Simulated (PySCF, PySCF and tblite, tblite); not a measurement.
**C₂H₉OPSi₂: a path driven as pyramidal inversion, and NMR exchange**

How fast is pyramidal inversion in C₂H₉OPSi₂ (`C=CO[SiH2]P[SiH3]`), and when do the exchanging lines merge?

Computed with tblite 0.8.0 (tight binding) and PySCF 2.14.0 (DFT, with response routines of our own); each step states its level. Atoms count from 0 throughout.

### Step 1. The starting structure

15 atoms, charge 0, multiplicity 1; geometry from: force field or distance geometry start.

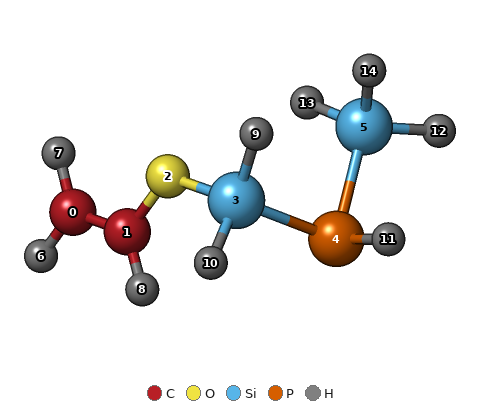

The starting geometry (carbon red, oxygen yellow, silicon blue, phosphorus orange, hydrogen grey), atoms numbered.

### Step 2. GFN2-xTB relaxation, start minimum

What the job is given:

```
{"job": {"xc": "GFN2-xTB", "basis": "xTB", "kind": "relax"}, "charge": 0, "multiplicity": 1}
C     -2.563900     1.071900     1.475100
C     -1.983700     0.412000     0.474700
O     -0.920500    -0.443400     0.728300
Si    -0.181000    -1.251800    -0.519100
P      1.059800     0.129800    -1.683400
Si     2.555100     0.420300    -0.102900
H     -3.400800     1.748500     1.275500
H     -2.231900     0.967800     2.506300
H     -2.294800     0.506100    -0.544700
H      0.659000    -2.353500     0.033200
H     -1.198100    -1.848800    -1.421600
H      1.760400    -0.835000    -2.445200
H      3.693200     1.179700    -0.665700
H      1.984700     1.190900     1.022500
H      3.058100    -0.886500     0.366900
```

Run with:

```bash
OMP_NUM_THREADS=1 python ens_run.py task.json out
```

This one command runs the whole study; its stages follow in the order run.

Log:

```text
step      E/eV     max force
  0    -515.10335    1.554
  1    -515.18717    0.641
  2    -515.21754    0.760
  3    -515.23073    0.416
  4    -515.24454    0.381
  5    -515.27168    0.538
  6    -515.28327    0.415
  7    -515.29178    0.242
  8    -515.29704    0.223
  9    -515.30237    0.211
 10    -515.30726    0.229
 11    -515.31233    0.201
 12    -515.31687    0.178
 13    -515.32105    0.192
 14    -515.32483    0.198
 15    -515.32823    0.166
 16    -515.33156    0.171
 17    -515.33508    0.159
 18    -515.33856    0.156
 19    -515.34147    0.139
 20    -515.34347    0.113
 21    -515.34495    0.113
 22    -515.34664    0.123
 23    -515.34870    0.127
 24    -515.35068    0.117
 25    -515.35218    0.097
 26    -515.35344    0.096
 27    -515.35473    0.096
 28    -515.35586    0.080
 29    -515.35672    0.070
 30    -515.35745    0.072
 31    -515.35823    0.092
 32    -515.35908    0.083
 33    -515.35984    0.064
 34    -515.36033    0.051
 35    -515.36060    0.038
 36    -515.36079    0.037
 37    -515.36099    0.036
 38    -515.36121    0.035
 39    -515.36140    0.032
 40    -515.36156    0.033
 41    -515.36171    0.036
 42    -515.36184    0.028
 43    -515.36197    0.027
 44    -515.36208    0.032
 45    -515.36221    0.036
 46    -515.36238    0.036
 47    -515.36262    0.036
 48    -515.36288    0.033
 49    -515.36310    0.042
 50    -515.36327    0.039
 51    -515.36344    0.033
 52    -515.36369    0.040
 53    -515.36410    0.048
 54    -515.36467    0.058
 55    -515.36530    0.071
 56    -515.36595    0.070
 57    -515.36659    0.060
 58    -515.36722    0.057
 59    -515.36781    0.056
 60    -515.36804    0.109
 61    -515.36871    0.044
 62    -515.36906    0.039
 63    -515.36967    0.038
 64    -515.36996    0.049
 65    -515.37043    0.050
 66    -515.37092    0.043
 67    -515.37141    0.056
 68    -515.37188    0.056
 69    -515.37223    0.043
 70    -515.37257    0.056
 71    -515.37308    0.079
 72    -515.37377    0.100
 73    -515.37443    0.073
 74    -515.37505    0.115
 75    -515.37572    0.050
 76    -515.37637    0.063
 77    -515.37716    0.062
 78    -515.37824    0.077
 79    -515.37903    0.110
 80    -515.37958    0.143
 81    -515.38098    0.095
 82    -515.38278    0.066
 83    -515.38410    0.098
 84    -515.38491    0.071
 85    -515.38592    0.083
 86    -515.38702    0.086
 87    -515.38814    0.090
 88    -515.38844    0.141
 89    -515.39023    0.118
 90    -515.39106    0.107
 91    -515.39206    0.132
 92    -515.39259    0.090
 93    -515.39297    0.060
 94    -515.39326    0.048
 95    -515.39340    0.037
 96    -515.39361    0.040
 97    -515.39392    0.050
 98    -515.39436    0.071
 99    -515.39482    0.061
100    -515.39518    0.060
101    -515.39548    0.041
102    -515.39578    0.052
103    -515.39611    0.054
104    -515.39645    0.066
105    -515.39688    0.048
106    -515.39737    0.061
107    -515.39794    0.062
108    -515.39849    0.055
109    -515.39919    0.066
110    -515.39979    0.067
111    -515.40022    0.066
112    -515.40059    0.051
113    -515.40088    0.041
114    -515.40120    0.035
115    -515.40136    0.028
116    -515.40147    0.023
117    -515.40152    0.021
118    -515.40157    0.022
119    -515.40164    0.022
120    -515.40170    0.019
121    -515.40173    0.014
122    -515.40175    0.008
123    -515.40176    0.010
124    -515.40177    0.008
125    -515.40177    0.005
126    -515.40178    0.004
127    -515.40178    0.005
128    -515.40178    0.006
129    -515.40179    0.005
130    -515.40179    0.004
131    -515.40179    0.003
132    -515.40179    0.002
```

Relaxing gained 0.298 eV and moved the atoms by 0.56 Å on average (rms).

### Step 3. Relaxed scan, inversion

What the job is given:

```
{"job": {"xc": "GFN2-xTB", "basis": "xTB", "coordinate": [["t", [11, 3, 5, 4], 0.3333333333333333], ["t", [3, 5, 11, 4], 0.3333333333333333], ["t", [5, 11, 3, 4], 0.3333333333333333]], "kind": "drive"}, "charge": 0, "multiplicity": 1}
C     -2.465842     0.985794     1.469246
C     -1.608310     0.531972     0.573839
O     -1.208787    -0.755023     0.534805
Si    -0.306170    -1.530917    -0.573802
P      0.888459    -0.003427    -1.685124
Si     2.405096     0.589468    -0.160651
H     -2.754590     2.019303     1.481463
H     -2.898589     0.333587     2.206714
H     -1.162588     1.173896    -0.182483
H      0.422545    -2.470927     0.270724
H     -1.178852    -2.187000    -1.548621
H      1.681406    -0.914047    -2.347761
H      3.464589     1.288868    -0.886931
H      1.736127     1.489622     0.778160
H      2.981091    -0.543179     0.570181
```

Log:

```text
point  coordinate     E/eV
  0     39.000     -515.29851
  1     27.100     -515.07290
  2     14.000     -514.85448
  3      0.500     -514.73490
  4    -13.300     -514.76595
  5    -26.800     -514.94754
  6    -39.100     -515.19070
  7    -49.200     -515.30569
```

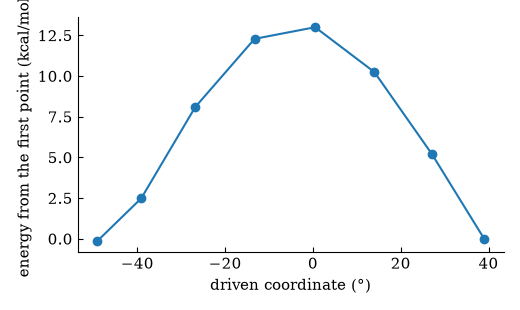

Energy along the scan.

### Step 4. Nudged elastic band, leg 1

Changed since step 3:

```diff
@@ -1,2 +1,2 @@
-{"job": {"xc": "GFN2-xTB", "basis": "xTB", "coordinate": [["t", [11, 3, 5, 4], 0.3333333333333333], ["t", [3, 5, 11, 4], 0.3333333333333333], ["t", [5, 11, 3, 4], 0.3333333333333333]], "kind": "drive"}, "charge": 0, "multiplicity": 1}
+{"job": {"xc": "GFN2-xTB", "basis": "xTB", "kind": "neb"}, "charge": 0, "multiplicity": 1}
 C     -2.465842     0.985794     1.469246
```

Log:

```text
image   E - E0 / eV
  0       0.0000
  1       0.0762
  2       0.6307
  3       0.1954
  4       0.1379
  5       0.1012
  6       0.0908
```

The run did not converge, so its numbers are no properties of the molecule.

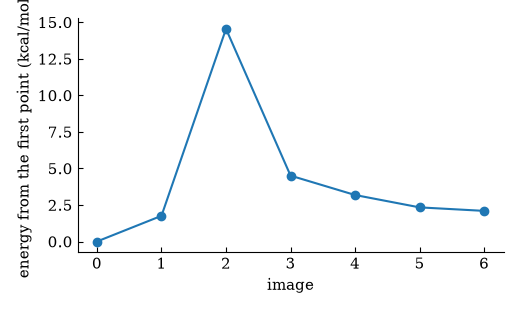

Energy along the band.

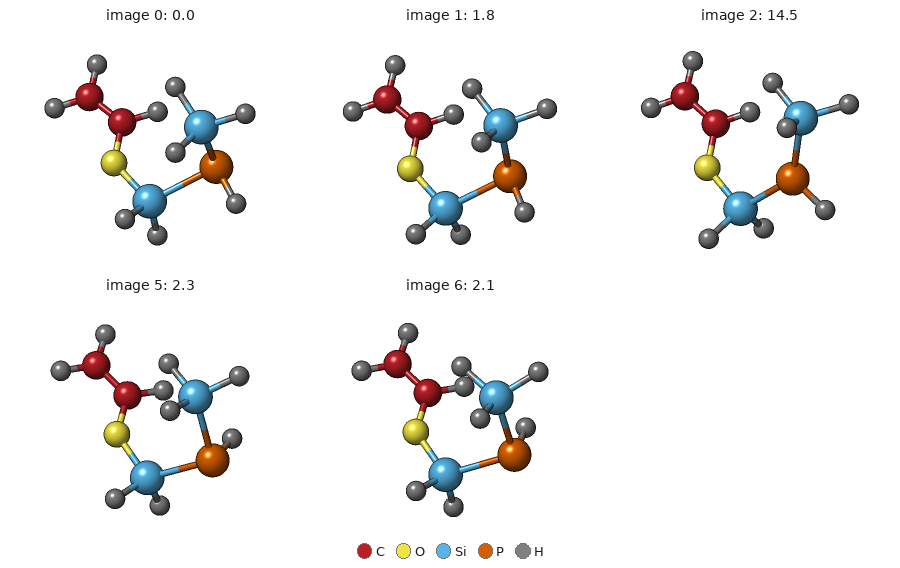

Images along the band, with energies in kcal/mol.

### Step 5. Saddle search, leg 1

What the job is given:

```
{"job": {"xc": "GFN2-xTB", "basis": "xTB", "kind": "saddle"}, "charge": 0, "multiplicity": 1}
C     -2.427083     0.986314     1.438084
C     -1.599175     0.459841     0.554068
O     -1.384603    -0.868185     0.465083
Si    -0.561137    -1.729169    -0.639549
P      1.275236    -0.627201    -1.145465
Si     2.617118     0.792982    -0.144348
H     -2.572949     2.047801     1.499850
H     -2.979215     0.365280     2.120545
H     -1.027891     1.065288    -0.143964
H     -0.365062    -2.954130     0.127229
H     -1.297215    -1.887456    -1.895093
H      1.676092    -0.928044    -2.403413
H      3.256080     1.554183    -1.215380
H      1.758850     1.611400     0.713039
H      3.630955     0.111096     0.669315
```

Log:

```text
step      E/eV     max force
  0    -514.73490   0.2378
  1    -514.73280   0.1125
  2    -514.73420   0.1122
  3    -514.73774   0.1094
  4    -514.73986   0.1455
  5    -514.74116   0.2200
  6    -514.74526   0.0737
  7    -514.74653   0.0941
  8    -514.74699   0.0944
  9    -514.74642   0.1726
 10    -514.74758   0.0281
 11    -514.74830   0.0233
 12    -514.74890   0.0652
 13    -514.74867   0.0115
 14    -514.74913   0.0208
 15    -514.74951   0.0272
 16    -514.74991   0.0159
 17    -514.75031   0.0361
 18    -514.75013   0.0062
 19    -514.75040   0.0127
 20    -514.75062   0.0157
 21    -514.75084   0.0093
 22    -514.75107   0.0213
 23    -514.75127   0.0249
 24    -514.75144   0.0256
 25    -514.75158   0.0171
 26    -514.75173   0.0212
 27    -514.75178   0.0065
 28    -514.75178   0.0285
 29    -514.75182   0.0073
 30    -514.75183   0.0168
 31    -514.75185   0.0000
lowest wavenumbers (cm-1): -373.6 30.5 49.5 54.6 89.2 106.1
```

Point group C1; 1 imaginary mode, 374i cm⁻¹, carried by H11, P4. It was not shown to link both ends.

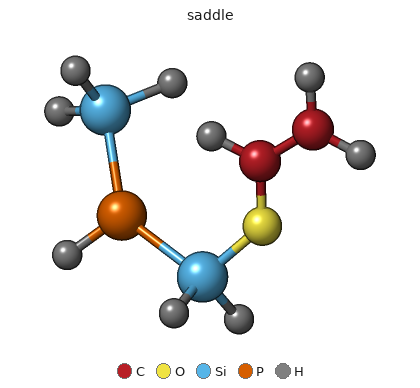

The saddle point.

### Step 6. Saddle search, leg 1

What the job is given:

```
{"job": {"xc": "GFN2-xTB", "basis": "xTB", "kind": "saddle"}, "charge": 0, "multiplicity": 1}
C     -2.387248     0.980133     1.463464
C     -1.553485     0.453226     0.584104
O     -1.425367    -0.875926     0.404018
Si    -0.594994    -1.737768    -0.694390
P      1.263834    -0.642995    -1.141972
Si     2.560289     0.845243    -0.173299
H     -2.451014     2.044481     1.587601
H     -3.022238     0.365649     2.076184
H     -0.909488     1.068253    -0.038093
H     -0.389851    -2.998230     0.009085
H     -1.381942    -1.825387    -1.931211
H      1.876619    -1.211080    -2.198904
H      3.109544     1.713737    -1.220605
H      1.674320     1.627200     0.689217
H      3.631019     0.193464     0.584798
```

Log:

```text
step      E/eV     max force
  0    -514.77106   0.5903
  1    -514.74849   0.2831
  2    -514.74172   0.1315
  3    -514.74257   0.1550
  4    -514.74431   0.0880
  5    -514.74434   0.1312
  6    -514.74724   0.0284
  7    -514.74776   0.0937
  8    -514.74774   0.0156
  9    -514.74835   0.0331
 10    -514.74885   0.0470
 11    -514.74955   0.0250
 12    -514.74993   0.0623
 13    -514.74986   0.0104
 14    -514.75019   0.0185
 15    -514.75049   0.0220
 16    -514.75079   0.0142
 17    -514.75104   0.0341
 18    -514.75094   0.0057
 19    -514.75111   0.0114
 20    -514.75127   0.0135
 21    -514.75141   0.0086
 22    -514.75154   0.0203
 23    -514.75165   0.0225
 24    -514.75174   0.0087
 25    -514.75161   0.0536
 26    -514.75179   0.0063
 27    -514.75182   0.0136
 28    -514.75184   0.0032
lowest wavenumbers (cm-1): -371.5 33.1 50.8 55.3 89.8 107.5
```

Point group C1; 1 imaginary mode, 372i cm⁻¹, carried by H11, P4. It was not shown to link both ends.

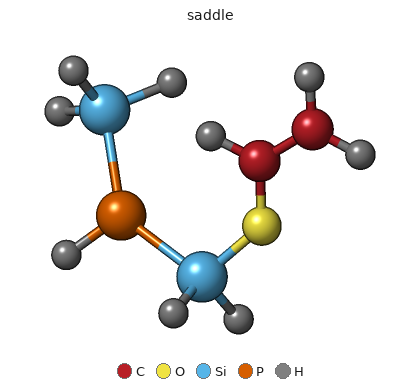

The saddle point.

### Step 7. Shieldings, start: PBE0/pcSseg-1

What the job is given:

```
{"job": {"kind": "nmr", "xc": "PBE0", "basis": "pcSseg-1", "pop": false}, "charge": 0, "multiplicity": 1}
C     -2.465842     0.985794     1.469246
C     -1.608310     0.531972     0.573839
O     -1.208787    -0.755023     0.534805
Si    -0.306170    -1.530917    -0.573802
P      0.888459    -0.003427    -1.685124
Si     2.405096     0.589468    -0.160651
H     -2.754590     2.019303     1.481463
H     -2.898589     0.333587     2.206714
H     -1.162588     1.173896    -0.182483
H      0.422545    -2.470927     0.270724
H     -1.178852    -2.187000    -1.548621
H      1.681406    -0.914047    -2.347761
H      3.464589     1.288868    -0.886931
H      1.736127     1.489622     0.778160
H      2.981091    -0.543179     0.570181
```

Log:

```text
coarse grid: 13712 points
cycle   1  E = -1076.4625953138  dE =  5.422e-01  |g| = 6.335e-01  |ddm| = 3.489e+00
cycle   2  E = -1076.3795659936  dE =  8.303e-02  |g| = 9.276e-01  |ddm| = 1.312e+00
cycle   3  E = -1076.5372460365  dE = -1.577e-01  |g| = 1.039e-01  |ddm| = 8.790e-01
cycle   4  E = -1076.5389631083  dE = -1.717e-03  |g| = 4.772e-02  |ddm| = 1.177e-01
cycle   5  E = -1076.5394961384  dE = -5.330e-04  |g| = 1.446e-02  |ddm| = 4.789e-02
cycle   6  E = -1076.5395481148  dE = -5.198e-05  |g| = 3.305e-03  |ddm| = 1.536e-02
cycle   7  E = -1076.5395507094  dE = -2.595e-06  |g| = 3.270e-04  |ddm| = 3.669e-03
final grid: 117752 points
cycle   8  E = -1076.5840283894  dE = -1.904e-05  |g| = 8.418e-03  |ddm| = 2.504e-02
cycle   9  E = -1076.5840131183  dE =  1.527e-05  |g| = 1.246e-02  |ddm| = 1.380e-02
cycle  10  E = -1076.5840412179  dE = -2.810e-05  |g| = 1.467e-03  |ddm| = 8.938e-03
cycle  11  E = -1076.5840417160  dE = -4.981e-07  |g| = 2.250e-04  |ddm| = 1.507e-03
cycle  12  E = -1076.5840417255  dE = -9.529e-09  |g| = 1.032e-04  |ddm| = 2.351e-04
cycle  13  E = -1076.5840417281  dE = -2.608e-09  |g| = 1.880e-05  |ddm| = 9.777e-05
cycle  14  E = -1076.5840417282  dE = -8.731e-11  |g| = 3.242e-06  |ddm| = 2.705e-05
converged SCF energy = -1076.5840417282

GIAO shielding tensors (ppm)
atom      isotropic    diamagn.    paramagn.     s11        s22        s33       span
  0 C       86.939     254.256    -167.318    -18.866    117.365    162.317    181.184
  1 C       35.043     256.444    -221.401    -75.433     71.148    109.415    184.848
  2 O      229.907     398.057    -168.150    127.130    238.838    323.753    196.622
  3 Si     354.446     880.506    -526.060    299.150    348.758    415.429    116.279
  4 P      647.144     970.718    -323.573    565.285    628.812    747.335    182.050
  5 Si     431.608     880.626    -449.019    393.085    438.400    463.338     70.253
  6 H       27.223      29.756      -2.533     24.664     26.104     30.901      6.237
  7 H       26.819      30.164      -3.345     23.679     25.148     31.628      7.949
  8 H       25.124      33.471      -8.347     20.794     22.921     31.657     10.863
  9 H       26.150      30.350      -4.200     22.351     25.020     31.079      8.727
 10 H       26.020      29.190      -3.170     22.153     24.413     31.495      9.341
 11 H       31.716      31.165       0.551     25.672     27.856     41.620     15.949
 12 H       27.504      29.053      -1.549     23.578     25.152     33.781     10.203
 13 H       27.637      30.209      -2.571     23.753     26.489     32.670      8.917
 14 H       27.469      29.596      -2.127     23.713     25.414     33.280      9.566
```

Run time: 15 s. Hardware: 1 thread of Arm Neoverse V2, shared host; peak memory 0.77 GiB.

This run: HOMO -6.93 eV, LUMO -0.24 eV; dipole 1.29 D.

### Step 8. Shieldings, saddle of leg 1: PBE0/pcSseg-1

What the job is given:

```
{"job": {"kind": "nmr", "xc": "PBE0", "basis": "pcSseg-1", "pop": false}, "charge": 0, "multiplicity": 1}
C     -2.354846     1.098622     1.311763
C     -1.465619     0.482467     0.554178
O     -1.496376    -0.843604     0.327935
Si    -0.630120    -1.769202    -0.686649
P      1.329681    -0.815343    -0.972953
Si     2.473570     0.857632    -0.129592
H     -2.293426     2.156103     1.484092
H     -3.162459     0.559716     1.774321
H     -0.641459     1.009487     0.078438
H     -0.573752    -3.021620     0.059318
H     -1.292650    -1.858204    -1.989799
H      2.001529    -1.452891    -1.958019
H      2.211854     2.096111    -0.876059
H      2.007862     1.003502     1.248668
H      3.886211     0.497224    -0.225641
```

Log:

```text
coarse grid: 13712 points
cycle   1  E = -1076.4332896533  dE =  6.069e-01  |g| = 6.333e-01  |ddm| = 3.546e+00
cycle   2  E = -1076.3563484281  dE =  7.694e-02  |g| = 9.133e-01  |ddm| = 1.275e+00
cycle   3  E = -1076.5086204217  dE = -1.523e-01  |g| = 1.074e-01  |ddm| = 8.383e-01
cycle   4  E = -1076.5105482048  dE = -1.928e-03  |g| = 4.597e-02  |ddm| = 1.183e-01
cycle   5  E = -1076.5110181421  dE = -4.699e-04  |g| = 1.576e-02  |ddm| = 4.616e-02
cycle   6  E = -1076.5110801897  dE = -6.205e-05  |g| = 3.029e-03  |ddm| = 1.592e-02
cycle   7  E = -1076.5110821405  dE = -1.951e-06  |g| = 4.073e-04  |ddm| = 2.867e-03
final grid: 117752 points
cycle   8  E = -1076.5561754837  dE = -1.751e-05  |g| = 8.659e-03  |ddm| = 2.132e-02
cycle   9  E = -1076.5561594188  dE =  1.606e-05  |g| = 1.279e-02  |ddm| = 1.361e-02
cycle  10  E = -1076.5561888989  dE = -2.948e-05  |g| = 1.523e-03  |ddm| = 8.969e-03
cycle  11  E = -1076.5561894361  dE = -5.372e-07  |g| = 2.361e-04  |ddm| = 1.537e-03
cycle  12  E = -1076.5561894466  dE = -1.054e-08  |g| = 1.001e-04  |ddm| = 2.384e-04
cycle  13  E = -1076.5561894491  dE = -2.442e-09  |g| = 2.057e-05  |ddm| = 9.795e-05
cycle  14  E = -1076.5561894492  dE = -1.123e-10  |g| = 3.566e-06  |ddm| = 2.716e-05
converged SCF energy = -1076.5561894492

GIAO shielding tensors (ppm)
atom      isotropic    diamagn.    paramagn.     s11        s22        s33       span
  0 C       87.252     254.616    -167.364    -17.509    117.132    162.132    179.642
  1 C       34.250     257.720    -223.469    -75.302     71.073    106.980    182.281
  2 O      230.508     396.527    -166.019    134.187    242.967    314.369    180.182
  3 Si     365.116     879.538    -514.422    324.075    352.104    419.169     95.094
  4 P      690.541     974.547    -284.007    529.045    646.012    896.565    367.521
  5 Si     430.098     879.971    -449.873    388.064    435.061    467.169     79.105
  6 H       27.230      30.716      -3.486     24.793     26.073     30.826      6.033
  7 H       26.805      29.805      -3.000     23.807     25.103     31.503      7.696
  8 H       25.301      35.701     -10.400     20.674     23.856     31.373     10.699
  9 H       25.730      28.816      -3.086     21.589     24.298     31.302      9.713
 10 H       25.622      28.502      -2.880     21.912     23.888     31.066      9.155
 11 H       32.267      32.302      -0.035     23.912     28.260     44.629     20.717
 12 H       26.795      29.214      -2.419     22.142     25.229     33.014     10.872
 13 H       26.947      30.082      -3.135     23.414     25.459     31.967      8.553
 14 H       26.941      28.382      -1.441     22.667     25.085     33.070     10.404
```

Wall time 14 s (1 thread of Arm Neoverse V2, shared host); peak memory 0.79 GiB.

This run: HOMO -6.13 eV, LUMO -0.96 eV; dipole 1.21 D.

### Step 9. Shieldings, end: PBE0/pcSseg-1

What the job is given:

```
{"job": {"kind": "nmr", "xc": "PBE0", "basis": "pcSseg-1", "pop": false}, "charge": 0, "multiplicity": 1}
C     -2.279252     1.128270     1.227451
C     -1.476893     0.532055     0.364175
O     -1.106203    -0.757431     0.488520
Si    -0.252759    -1.751081    -0.480709
P      1.357400    -0.712373    -1.646586
Si     2.395599     0.430673    -0.037744
H     -2.547460     2.160583     1.108472
H     -2.685901     0.596021     2.068526
H     -1.060949     1.056441    -0.492149
H      0.304600    -2.666561     0.501266
H     -1.156778    -2.357950    -1.457999
H      0.557984     0.333923    -2.064686
H      3.156733     1.483684    -0.709972
H      1.502443     1.050775     0.946829
H      3.280541    -0.518745     0.634433
```

Log:

```text
coarse grid: 13712 points
cycle   1  E = -1076.4621885113  dE =  5.303e-01  |g| = 6.356e-01  |ddm| = 3.483e+00
cycle   2  E = -1076.3762236242  dE =  8.596e-02  |g| = 9.367e-01  |ddm| = 1.281e+00
cycle   3  E = -1076.5371463539  dE = -1.609e-01  |g| = 1.068e-01  |ddm| = 8.565e-01
cycle   4  E = -1076.5390086000  dE = -1.862e-03  |g| = 4.908e-02  |ddm| = 1.251e-01
cycle   5  E = -1076.5395769704  dE = -5.684e-04  |g| = 1.491e-02  |ddm| = 4.978e-02
cycle   6  E = -1076.5396316481  dE = -5.468e-05  |g| = 3.206e-03  |ddm| = 1.461e-02
cycle   7  E = -1076.5396339657  dE = -2.318e-06  |g| = 3.366e-04  |ddm| = 3.167e-03
final grid: 117752 points
cycle   8  E = -1076.5849170175  dE = -2.244e-05  |g| = 8.518e-03  |ddm| = 3.026e-02
cycle   9  E = -1076.5849008001  dE =  1.622e-05  |g| = 1.276e-02  |ddm| = 1.342e-02
cycle  10  E = -1076.5849298682  dE = -2.907e-05  |g| = 1.446e-03  |ddm| = 8.858e-03
cycle  11  E = -1076.5849303600  dE = -4.917e-07  |g| = 2.387e-04  |ddm| = 1.514e-03
cycle  12  E = -1076.5849303712  dE = -1.119e-08  |g| = 1.056e-04  |ddm| = 2.596e-04
cycle  13  E = -1076.5849303739  dE = -2.731e-09  |g| = 2.150e-05  |ddm| = 1.005e-04
cycle  14  E = -1076.5849303740  dE = -1.207e-10  |g| = 3.611e-06  |ddm| = 2.859e-05
converged SCF energy = -1076.5849303740

GIAO shielding tensors (ppm)
atom      isotropic    diamagn.    paramagn.     s11        s22        s33       span
  0 C       86.167     254.678    -168.511    -19.625    115.570    162.557    182.181
  1 C       36.763     255.722    -218.959    -75.101     71.656    113.734    188.835
  2 O      223.386     398.893    -175.507    132.125    216.843    321.188    189.064
  3 Si     364.497     880.571    -516.074    291.914    364.569    437.008    145.095
  4 P      644.598     970.841    -326.243    590.487    655.363    687.943     97.457
  5 Si     436.430     881.144    -444.714    409.564    432.655    467.070     57.506
  6 H       27.200      30.025      -2.825     24.735     26.101     30.765      6.029
  7 H       26.810      30.391      -3.582     23.682     25.150     31.597      7.915
  8 H       25.238      33.962      -8.724     21.710     23.265     30.738      9.027
  9 H       26.421      30.038      -3.617     22.470     25.073     31.719      9.249
 10 H       26.067      28.825      -2.758     21.479     24.968     31.755     10.275
 11 H       30.799      33.822      -3.023     25.909     27.293     39.195     13.287
 12 H       27.625      29.388      -1.763     23.859     25.154     33.862     10.004
 13 H       27.313      30.697      -3.384     22.367     27.430     32.142      9.775
 14 H       27.700      29.741      -2.040     24.271     25.092     33.738      9.467
```

It took 14 s on 1 thread of Arm Neoverse V2, shared host; peak memory 0.78 GiB.

In short: HOMO -6.96 eV, LUMO -0.04 eV; dipole 0.68 D.

[end of part 1 of 2]
